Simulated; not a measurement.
# C2H4AlB: rigid scan of one bond length in Python

How does the energy of C2H4AlB change as one bond is stretched? A script is to give a rigid scan of one bond length; the system is C2H4AlB. SMILES: [BH]1C=[CH][AlH]1.

Program: an electronic-structure code through its Python package. Level of theory: MP2/cc-pVDZ. These are calculated values, not measurements.

### Step 1. The structure

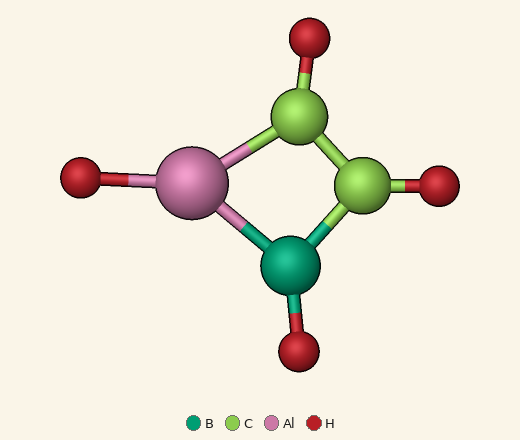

The starting structure, viewed from a chosen angle; boron teal, carbon green, aluminium pink, hydrogen red.

The script holds or builds the structure itself.

### Step 2. The code

Contents of scan.py:

```python
"""Potential curve of C2H4AlB along one bond."""

import dft as az
from ase import Atoms
import matplotlib.pyplot as plt
import numpy as np

atoms = Atoms(["B", "C", "C", "Al", "H", "H", "H", "H"], positions=[
    (-0.9007, 0.5888, -0.296),
    (0.5601, 0.9826, 0.0837),
    (0.9893, -0.2841, 0.2861),
    (-0.5344, -1.2207, -0.0868),
    (-1.8943, 1.2622, -0.6311),
    (1.0587, 1.9636, 0.1523),
    (2.0178, -0.6715, 0.5982),
    (-1.2043, -2.678, -0.1622),
])
system = az.Crystal.molecule_from_ase(atoms)

symbols = [site.symbol for site in system.cartesian_sites]
start = np.array([site.position_ang for site in system.cartesian_sites])
axis = (start[5] - start[1]) / np.linalg.norm(start[5] - start[1])
moving = [5]
lengths, energies = [0.97, 1.014, 1.058, 1.103, 1.147, 1.191, 1.235, 1.301], []
for length in lengths:
    xyz = start.copy()
    xyz[moving] += (length - np.linalg.norm(start[5] - start[1])) * axis
    point = az.Crystal.molecule()
    for symbol, place in zip(symbols, xyz):
        point = point.atom(symbol, place.tolist())
    calc = (
        point.calculation()
        .basis(gaussian="cc-pVDZ")
        .correlation("mp2")
        .scf(lower_state_search="standard")
    )
    rep = calc.run().report
    energies.append(rep["free_energy_ev"])
    print(f"r = {length:6.3f} A  E = {energies[-1]:.5f} eV  <S^2> = {abs(rep['mean_field']['state']['spin_squared']):.3f}")

# quartic fit about the minimum
fit = np.polynomial.Polynomial.fit(lengths, np.array(energies) - min(energies), 4).convert()
roots = [r.real for r in fit.deriv().roots() if abs(r.imag) < 1e-9 and fit.deriv(2)(r.real) > 0]
r_e = min(roots, key=lambda r: abs(r - lengths[int(np.argmin(energies))]))
print(f"minimum of the fit at {r_e:.4f} A, force constant {fit.deriv(2)(r_e):.2f} eV/A^2")
plt.figure(figsize=(4.5, 3))
plt.plot(lengths, np.array(energies) - min(energies), "o-")
plt.xlabel("bond length (A)")
plt.ylabel("E - E(min) (eV)")
plt.tight_layout()
plt.savefig("scan.png", dpi=100)
```

### Step 3. The input behind the calls

The engine receives this input (first run):

```yaml
crystal:
  periodic: [false, false, false]
  atoms:
    - { symbol: B, position_ang: [-0.9007, 0.5888, -0.296] }
    - { symbol: C, position_ang: [0.5601, 0.9826, 0.0837] }
    - { symbol: C, position_ang: [0.9893, -0.2841, 0.2861] }
    - { symbol: Al, position_ang: [-0.5344, -1.2207, -0.0868] }
    - { symbol: H, position_ang: [-1.8943, 1.2622, -0.6311] }
    - { symbol: H, position_ang: [0.9987482000748549, 1.8456442925660503, 0.14405151729870647] }
    - { symbol: H, position_ang: [2.0178, -0.6715, 0.5982] }
    - { symbol: H, position_ang: [-1.2043, -2.678, -0.1622] }
basis:
  gaussian:
    orbitals: cc-pVDZ
correlation:
  method: mp2
scf:
  lower_state_search: standard
```

### Step 4. Running it

Command:

```console
python scan.py
```

What it wrote:

```text
r =  0.970 A  E = -9385.84778 eV  <S^2> = 0.000
r =  1.014 A  E = -9386.07310 eV  <S^2> = 0.000
r =  1.058 A  E = -9386.18937 eV  <S^2> = 0.000
r =  1.103 A  E = -9386.22005 eV  <S^2> = 0.000
r =  1.147 A  E = -9386.18299 eV  <S^2> = 0.000
r =  1.191 A  E = -9386.09486 eV  <S^2> = 0.000
r =  1.235 A  E = -9385.96776 eV  <S^2> = 0.000
r =  1.301 A  E = -9385.72471 eV  <S^2> = 0.000
minimum of the fit at 1.0984 A, force constant 35.14 eV/A^2
```

Wall time 7 s (1 thread of Arm Neoverse V2, shared host); peak memory 0.23 GiB.

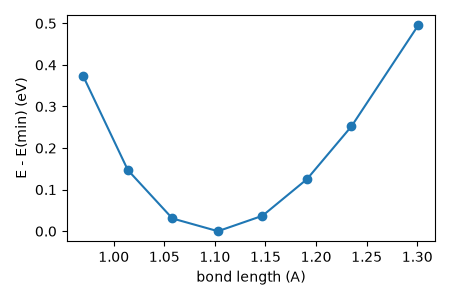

scan.png, as the script drew it.

### Step 5. Inputs of later runs

The engine's inputs for some of the other runs:

Run 3, against run 1:

```diff
@@ -9 +9 @@
-    - { symbol: H, position_ang: [0.9987482000748549, 1.8456442925660503, 0.14405151729870647] }
+    - { symbol: H, position_ang: [1.0385430883290685, 1.923941094365857, 0.14952670649693964] }
```

Run 4, against run 1:

```diff
@@ -9 +9 @@
-    - { symbol: H, position_ang: [0.9987482000748549, 1.8456442925660503, 0.14405151729870647] }
+    - { symbol: H, position_ang: [1.0588927470954277, 1.963979231649849, 0.15232651915512704] }
```

Run 8, against run 1:

```diff
@@ -9 +9 @@
-    - { symbol: H, position_ang: [0.9987482000748549, 1.8456442925660503, 0.14405151729870647] }
+    - { symbol: H, position_ang: [1.1484312456674084, 2.140147035699414, 0.16464569485115166] }
```

### Step 6. The engine's runs

The 8 runs, in the order started:

| run | distance (Å) | energy from run 4 (eV) | iterations in all | CPU time (s) |
| --- | --- | --- | --- | --- |
| 1 | 0.97 | 0.3723 | 18 | 0.78 |
| 2 | 1.01 | 0.1469 | 18 | 0.78 |
| 3 | 1.06 | 0.0307 | 18 | 0.78 |
| 4 | 1.10 | 0.0000 | 18 | 0.79 |
| 5 | 1.15 | 0.0371 | 18 | 0.78 |
| 6 | 1.19 | 0.1252 | 14 | 0.72 |
| 7 | 1.24 | 0.2523 | 14 | 0.71 |
| 8 | 1.30 | 0.4953 | 14 | 0.71 |

### Step 7. Outcome

| quantity | value |
| --- | --- |
| bond length at the fit's minimum | 1.0984 Å |
| runs compared | 8 |
| range of energy | 0.495 eV |
| lowest point, distance (Å) | 1.10 |

In words: The curve has its lowest point inside the range, at 1.10. The ends stand 0.372 and 0.495 eV above it. The distance scanned is the script's pair 1, 5. What to keep in mind:
- The rest of the molecule is held rigid at a force-field or estimated start geometry, and the basis set is modest; single-reference methods fail as a bond breaks.
- The orbitals are restricted, so S² is zero by construction.
